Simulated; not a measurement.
# Stack of 1T-CaBr2 under 1T-CdI2, shifted by two thirds of the diagonal in a perpendicular field, part 2 of 2

What dipole does a perpendicular field induce in the stack of 1T-CaBr2 under 1T-CdI2, shifted by two thirds of the diagonal, and does the gap follow? A positive field points along +c.

Plane-wave DFT, PBE-D3(BJ), built-in PAW.

So far. Step 2 (Relaxing the slab): The lattice constant a goes from 4.300 to 4.224 Å.

### 3. Atoms held, field 0, start network

A sawtooth potential applies the field, turning back in the middle of the vacuum. With the dipole correction the typed value is the field outside the slab. The induced dipole is small, so the SCF threshold is tight.

The cell differs from the one that the last finished run ended in (c 48.397 → 28.609 Å).

The input, input.yaml:

```yaml
crystal:
  lattice:
    - [4.2240743214, 0.0, 0.0]
    - [-2.1120371607, 3.6581556698, 0.0]
    - [0.0, 0.0, 28.6086013296]
  atoms:
    - { symbol: Br, position: [0.6666666667, 0.3333333333, 0.3145907029] }
    - { symbol: Ca, position: [0.0, 0.0, 0.369605734] }
    - { symbol: Br, position: [0.3333333333, 0.6666666667, 0.4244770503] }
    - { symbol: I, position: [0.3333333333, 0.6666666667, 0.5634378095] }
    - { symbol: Cd, position: [0.6666666667, 0.3333333333, 0.6243910713] }
    - { symbol: I, position: [0.0, 0.0, 0.6854092971] }
kpoints:
  mp_grid: { grid: [12, 12, 1] }
  band_path:
    path: [[0, 0, 0], [0.5, 0, 0], [0.33333333, 0.33333333, 0], [0, 0, 0]]
    npoints: 16
hamiltonian:
  xc: pbe
  dispersion: d3bj
scf:
  occupations: { method: fermi_dirac, width: 0.02585 }
  convergence: { dr2_threshold: 1.0e-10 }
efield:
  axis: 3
  dipole_correction: true
  ramp_position: 0.97
  ramp_width: 0.06
  amplitude: 0
output:
  dos: { projected: true, e_range: [-6, 5] }
  write_potential: true
  write_density: true
  volumetric_format: npy
  elf: true
```

On the command line:

```
dft run input.yaml --threads 4 --pin off --max-ram 6144MiB --backend cpu --events-out ev --progress --plain --runs-dir out
```

Numbers of over 12 decimals in the logs are rounded to 6 here.

The log of the run:

```text
[...]
Crystal: 6 atoms, lattice volume = 442.069 Å³
Basis set: ecut = 420 eV, 8585 PW (Γ)
Bands: 47, of which v1, the nominal top of the filled ones, is band 39 counted from 1 (38 counted from 0)
Symmetry: 6 space group operations
[...]
k-points: 19 of 144 (time reversal used)
[...]
SCF iter   1: F=—  HF=-30672.829858 eV  |F-HF|=—  |Δ(HF+E_count)|=         —  Δρ=5.86e-4  dr2=5.13e-3  ethr=1.77e-3  p=0.003 e·Å  D=1.34e-3 V/Å  ΔV_dip=-0.04 eV  dr2_dipole=3.08e-4  V_vac-E_F(+/−)=5.09/5.13 eV  ⟨swp⟩=17.8  Hψ=5948  notcnv=0  defer=6
efield: sawtooth ramp at fractional position 0.9700 (set: `efield.ramp_position`, or a place that a band, a saddle search or an elastic batch's reference lends), width 0.0600; the density the first Hamiltonian is built on has a dipole p = 0.003 e·Å; the dipole correction subtracts the counter field D = 1.34e-3 V/Å, which shifts the + side's vacuum level by -0.04 eV against the − side's; the planar-averaged density in the ramp window peaks in size at 8.9e-6 e/Å³
[...]
SCF iter   2: F=—  HF=-30672.832208 eV  |F-HF|=—  |Δ(HF+E_count)|=   2.35e-3  Δρ=4.12e-4  dr2=1.64e-3  ethr=6.57e-6  p=-0.003 e·Å  D=-1.30e-3 V/Å  ΔV_dip=0.04 eV  dr2_dipole=5.76e-7  V_vac-E_F(+/−)=5.06/5.03 eV  ⟨swp⟩=3.1  Hψ=1829  notcnv=0  defer=45
[...]
SCF iter  10: F=-30672.832025 eV  HF=-30672.832025 eV  |F-HF|=2.91e-11  |Δ(HF+E_count)|=  6.40e-10  Δρ=1.22e-7  dr2=6.93e-11  ethr=1.00e-12  p=-0.002 e·Å  D=-9.13e-4 V/Å  ΔV_dip=0.03 eV  dr2_dipole=1.05e-14  V_vac-E_F(+/−)=5.03/5.00 eV  ⟨swp⟩=13.6  Hψ=3375  notcnv=0
SCF 1 converged in 10 iterations: F = -30672.832025 eV  dr2 = 6.93e-11
[...]
NSCF: frozen V_eff on 49 k-points
efield: sawtooth ramp at fractional position 0.9700 (kept from the solve that this one continues, or follows in the run), width 0.0600; the density the first Hamiltonian is built on has a dipole p = -0.002 e·Å; the dipole correction subtracts the counter field D = -9.13e-4 V/Å, which shifts the + side's vacuum level by +0.03 eV against the − side's; the planar-averaged density in the ramp window peaks in size at 3.1e-6 e/Å³
[...]
SCF converged after 10 iterations
Free energy (F): -30672.832025 eV
[...]
Internal energy: -30672.832025 eV  (E = F + TS)
E sigma→0 (E₀):  -30672.832025 eV
Fermi energy:    0.096803 eV
Dipole field:    D = -0.000913 V/Å  (p = -0.002230 e·Å, saw-weighted, corrected)
Work function:   Φ+ = 5.0257 eV   Φ− = 4.9995 eV
Levels:          The Fermi level and band energies are counted from a zero that moves with the ramp; work functions are not
[...]
--- Band table (eV; the first three rows and the last of 19) ---
  k-point 0: bands = [... 35 lower, -1.4117, -1.4117, -1.1295, -1.1295, 1.7742, 2.9050, 3.2458, 3.2458, ... 4 higher]
  k-point 1: bands = [... 35 lower, -1.7119, -1.5105, -1.3473, -1.1294, 1.9795, 3.0557, 3.2206, 3.3201, ... 4 higher]
  k-point 2: bands = [... 35 lower, -1.9188, -1.8052, -1.7358, -1.1612, 2.2534, 2.9677, 3.5195, 3.6008, ... 4 higher]
  k-point 18: bands = [... 35 lower, -3.0500, -3.0274, -1.7970, -1.7482, 1.9067, 3.5383, 3.7001, 3.7005, ... 4 higher]
```

Run time: 53 s. Hardware: 4 threads of Intel Xeon at 2.50GHz (Skylake/Cascade Lake), shared host; peak memory 1.2 GiB; 2.5 min of CPU time.

The column dr2 measures how far the density is from self-consistency, as an energy; F and HF (Harris–Foulkes) agree once it is small.

Numbers from this step:

* dipole along the normal: -0.002230 e·Å
* gap along the path: 2.421 eV
* smallest direct gap along the path: 2.664 eV
* step between the vacuum levels: 0.02611 eV
* ionisation energy, upper face: 6.250 eV
* electron affinity, upper face: 3.830 eV
* ionisation energy, lower face: 6.224 eV
* gap, the smaller of path and mesh: 2.421 eV

Running mean over a fixed 2.5 Å (it still follows the layers) of the planar mean; the ramp of the sawtooth is left out. The electron's electrostatic potential energy less the Fermi level by z:

```csv
z (Å),electron's electrostatic potential energy less the Fermi level (eV)
4,5.00
5,5.00
6,4.98
7,4.55
8,0.683
9,-2.97
10,-5.54
11,-5.37
12,-3.61
13,-0.0250
14,3.68
15,2.06
16,-0.630
17,-2.48
18,-2.78
19,-2.20
20,0.118
21,2.80
22,4.77
23,5.01
24,5.02
25,5.03
```

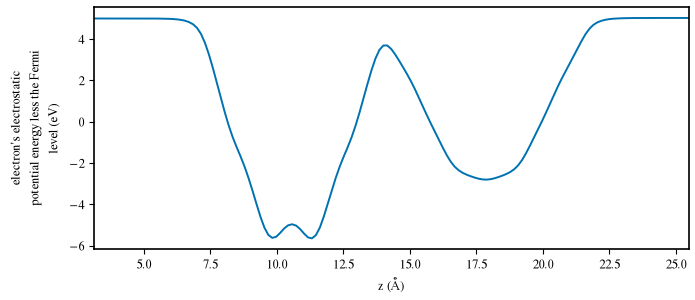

Electron's electrostatic potential energy less the Fermi level against z.

The density of states has structure finer than the step of the table below, so its rows give means over 0.5 eV, whole bins alone (the curve runs from -6 to 3.18 eV). Peaks (eV: height): -4.62: 22.2, -4.18: 11.1, -4.04: 19.5, -3.33: 22.8, -3.08: 14.6, -2.75: 20.8, -1.73: 14.7.

The density of states by energy, zero at the Fermi level of the run, which the smearing sets inside the gap; means over each step:

```csv
energy (eV),density of states (states/eV a cell)
-5.5,0
-5.0,2.18
-4.5,4.68
-4.0,6.67
-3.5,9.27
-3.0,10.1
-2.5,4.82
-2.0,4.89
-1.5,5.10
-1.0,0.279
-0.5,0
0.0,0
0.5,0
1.0,0.0336
1.5,1.49
2.0,2.63
2.5,1.53
```

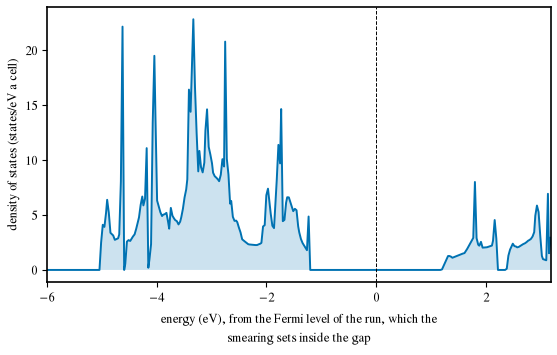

Density of states, plotted against energy.

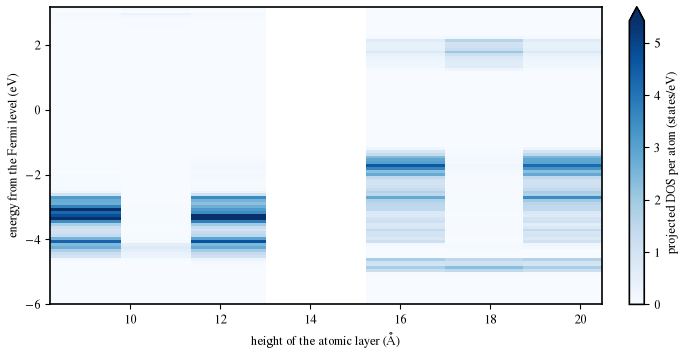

Projected DOS per atom over height of the atomic layer and energy from the Fermi level. Layers: Br Ca Br I Cd I from below.

The electronic bands at the labelled points (eV, zero at the Fermi level of the run, which the smearing sets inside the gap):

```csv
point,band 36,band 37,band 38,band 39,band 40,band 41,band 42,band 43
Γ,-1.51,-1.51,-1.23,-1.23,1.68,2.81,3.15,3.15
M,-2.73,-2.54,-1.72,-1.47,1.20,2.38,3.82,4.07
K,-3.15,-3.12,-1.89,-1.84,1.81,3.44,3.60,3.60
Γ,-1.51,-1.51,-1.23,-1.23,1.68,2.81,3.15,3.15
```

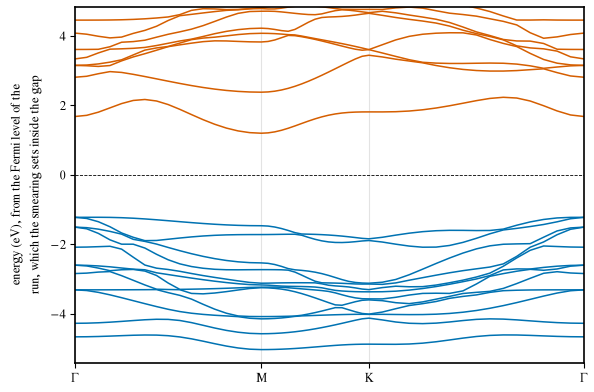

Electronic bands along the path; lines of filled and empty bands in two colours.

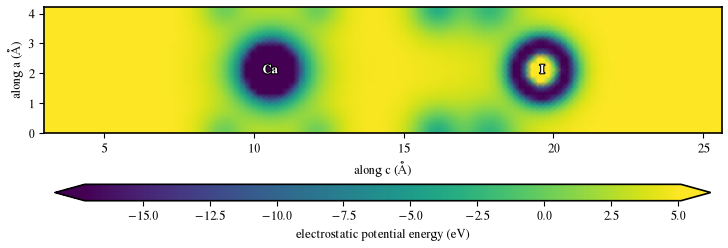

Electrostatic potential energy in the ca plane at fractional y = 0.000, with atoms of Ca and I within 0.2 Å of it. With pseudopotentials it is smooth inside the atoms' cores, unlike the true potential. The map starts off the cell's origin, so that atoms lie inside it. The far vacuum is left out of the map.

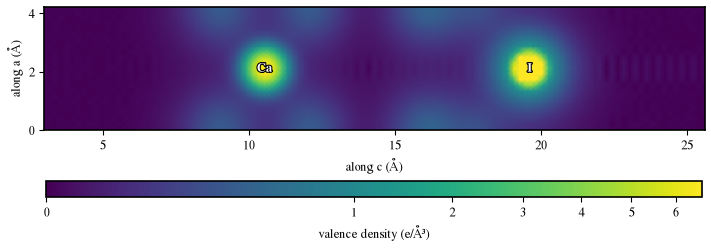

Valence density in the ca plane at fractional y = 0.000, with atoms of Ca and I within 0.2 Å of it. It is the smooth field of the valence electrons, not physical close to the nuclei. The map starts off the cell's origin, so that atoms lie inside it. The colour scale is stretched toward low values. The far vacuum is left out of the map.

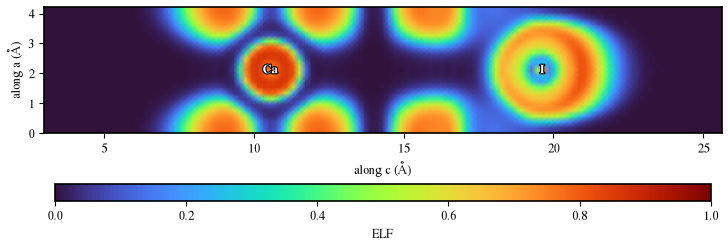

ELF in the ca plane at fractional y = 0.000, with atoms of Ca and I within 0.2 Å of it. It is the smooth field of the valence electrons, not physical close to the nuclei. The map starts off the cell's origin, so that atoms lie inside it. The far vacuum is left out of the map.

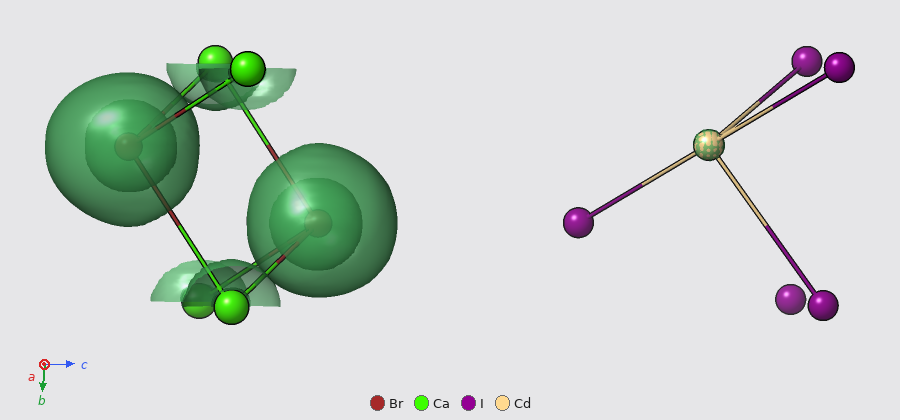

Surface of ELF = 0.82. Bonds to atoms that aren't drawn are left out.

The gap is 2.42 eV, with the valence edge 6.25 eV and the conduction edge 3.83 eV under the upper vacuum level. Spin-orbit coupling, left out in this run, matters for the bands of elements this heavy.

### 4. Single point, field 0.1 V/Å

Edit input.yaml of step 3 so:

```diff
@@ -26,7 +26,6 @@
   dipole_correction: true
-  ramp_position: 0.97
-  ramp_width: 0.06
-  amplitude: 0
+  ramp_position: 0.9682
+  ramp_width: 0.0703
+  amplitude: 0.1
 output:
-  dos: { projected: true, e_range: [-6, 5] }
   write_potential: true
@@ -34,2 +33 @@
   volumetric_format: npy
-  elf: true
```

The log of the run:

```text
[...]
Crystal: 6 atoms, lattice volume = 442.069 Å³
Basis set: ecut = 420 eV, 8585 PW (Γ)
Bands: 47, of which v1, the nominal top of the filled ones, is band 39 counted from 1 (38 counted from 0)
Symmetry: 6 space group operations
[...]
k-points: 19 of 144 (time reversal used)
[...]
k-point 0: bands = [... 35 lower, -1.2928, -1.2928, -1.0053, -1.0053, 1.8902, 2.7847, 3.1297, 3.1297, ... 4 higher]
  k-point 1: bands = [... 35 lower, -1.5937, -1.3909, -1.2239, -1.0059, 2.0966, 2.9347, 3.1018, 3.2040, ... 4 higher]
  k-point 2: bands = [... 35 lower, -1.8056, -1.6907, -1.6156, -1.0384, 2.3731, 2.8514, 3.4035, 3.4794, ... 4 higher]
  k-point 18: bands = [... 35 lower, -3.0919, -3.0831, -1.6652, -1.6435, 2.0278, 3.4234, 3.5851, 3.5852, ... 4 higher]
[key lines of the parts left out:]
SCF converged after 12 iterations
Free energy (F): -30672.835983 eV
Fermi energy:    0.219110 eV
Dipole field:    D = 0.033323 V/Å  (p = 0.081410 e·Å, saw-weighted, corrected)
```

Run time: 54 s. Hardware: 4 threads; peak memory 1.1 GiB; 2.6 min of CPU time.

The dipole is 0.0814 e·Å, 0.0836 e·Å from its value without field, and the gap 2.418 eV.

### 5. Single point, field -0.1 V/Å

Edit input.yaml of step 4 so:

```diff
@@ -28,3 +28,3 @@
   ramp_width: 0.0703
-  amplitude: 0.1
+  amplitude: -0.1
 output:
```

The log of the run:

```text
[...]
Crystal: 6 atoms, lattice volume = 442.069 Å³
Basis set: ecut = 420 eV, 8585 PW (Γ)
Bands: 47, of which v1, the nominal top of the filled ones, is band 39 counted from 1 (38 counted from 0)
Symmetry: 6 space group operations
[...]
k-points: 19 of 144 (time reversal used)
[...]
k-point 0: bands = [... 35 lower, -1.5344, -1.5344, -1.2520, -1.2520, 1.6537, 3.0145, 3.3207, 3.3612, ... 4 higher]
  k-point 1: bands = [... 35 lower, -1.8318, -1.6331, -1.4695, -1.2519, 1.8584, 3.1698, 3.3361, 3.4355, ... 4 higher]
  k-point 2: bands = [... 35 lower, -2.0287, -1.9111, -1.8583, -1.2837, 2.1313, 3.0826, 3.6350, 3.7057, ... 4 higher]
  k-point 18: bands = [... 35 lower, -2.9863, -2.8847, -1.9293, -1.8512, 1.7843, 3.6516, 3.8135, 3.8151, ... 4 higher]
[key lines of the parts left out:]
SCF converged after 12 iterations
Free energy (F): -30672.836430 eV
Fermi energy:    -0.025634 eV
Dipole field:    D = -0.035154 V/Å  (p = -0.085881 e·Å, saw-weighted, corrected)
```

It took 56 s on 4 threads; peak memory 1.1 GiB; 2.7 min of CPU time.

The dipole is -0.0859 e·Å, -0.0837 e·Å from its value without field, and the gap 2.421 eV.

### 6. Response, atoms held

This step: plane-wave DFT, PBE-D3(BJ), built-in PAW; response to a field along the normal, atoms held.

The dipoles give the slope, and the difference of two potentials shows where the field is screened.

This step gave:

```
equivalent conductor thickness p/(ε₀AE) : 9.795 Å
distance between the outer atoms        : 10.61 Å
```

Dipole of the cell against applied field:

```csv
applied field (V/Å),dipole of the cell (e·Å)
-0.1000,-0.0859
0.0000,-0.00223
0.1000,0.0814
```

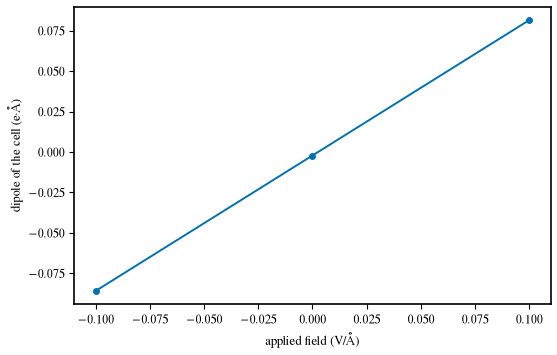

Dipole of the cell, plotted against applied field.

Local field over the applied field, running mean. From the potentials at -0.1 and 0.1 V/Å; running mean over 2.8 Å. Local field over applied field against z:

```csv
z (Å),local field over applied field
6,0.973
8,0.553
10,0.247
12,0.288
14,0.583
16,0.203
18,0.122
20,0.271
22,0.858
24,0.998
```

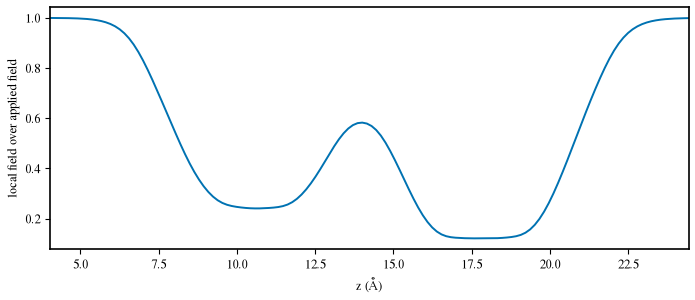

Local field over applied field against z.

The induced electron density oscillates, so the rows of the table below give means over windows of 3.58 Å about each position, cut where the curve ends. Its maxima inside the range that stand out by 2 % of the span (Å: e/Å³ per V/Å): 8.0: 0.00341, 11.2: 0.00134, 15.0: 0.00336, 18.6: 0.00113. Its minima: 9.8: -0.00133, 13.1: -0.00326, 17.1: -0.00112, 20.7: -0.00343.

Electrons, planar mean, per unit field. Table of induced electron density by z; means over each step:

```csv
z (Å),induced electron density (e/Å³ per V/Å)
5.81,3.6e-4
9.39,7.9e-4
12.97,-5.3e-4
16.55,6.7e-4
20.13,-0.00119
23.71,-1.5e-4
```

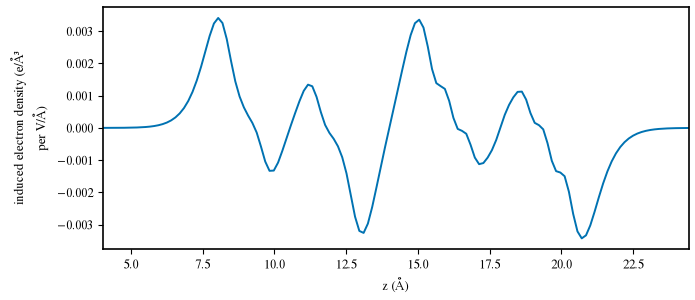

Induced electron density against z.

The smaller of the gaps on the path and on the k-mesh, counted as 0 under 0.03 eV. The gap stays at 2.42 eV for applied field from -0.1 to 0.1 V/Å.

By hand: between -0.1 and 0.1 V/Å the dipole changes by 0.1673 e·Å, a slope of 0.8365 e·Å²/V. A perfect conductor of thickness t has p = ε₀AEt, so t = 180.95 × 0.8365 / 15.452 = 9.80 Å (e/ε₀ = 180.95 V·Å, A in Å²).

The induced dipole is that of a conductor 9.80 Å thick.

### 7. Results

```yaml
gap_without_field: 2.42 eV
ionisation_energy_upper_face: 6.25 eV
electron_affinity_upper_face: 3.83 eV
step_between_the_vacuum_levels: 0.0261 eV
equivalent_conductor_thickness_atoms_held: 9.80 Å
```

In words: The induced dipole equals that of a perfect conductor 9.80 Å thick, while the outer atoms lie 10.61 Å apart; an out-of-plane ε follows only once a thickness t is chosen, by 1 − 1/ε = 9.80 Å / t. The two faces differ: the vacuum level above lies 0.03 eV higher than the one below. The gap stays within 0.01 eV of 2.42 eV over the fields run, up to 0.1 V/Å in size. Semilocal functionals give gaps that are too small, and excitons are not included. Spin-orbit coupling is left out, which matters for the bands of elements this heavy.

[Logs are printed without paths, hosts, clocks, repeated set-up lines and the standing remarks that a program may print on its own settings, such as how far it seeks lower states.]

[Hosts, paths, dates, database ids (printed as entryN), source tags and the programs' standing remarks are cut or masked in the printed files.]

[Maps of the electrostatic potential energy from the program leave out the sawtooth potential of an applied field or a dipole correction, so their vacuum need not be flat; planar profiles and work functions include it.]
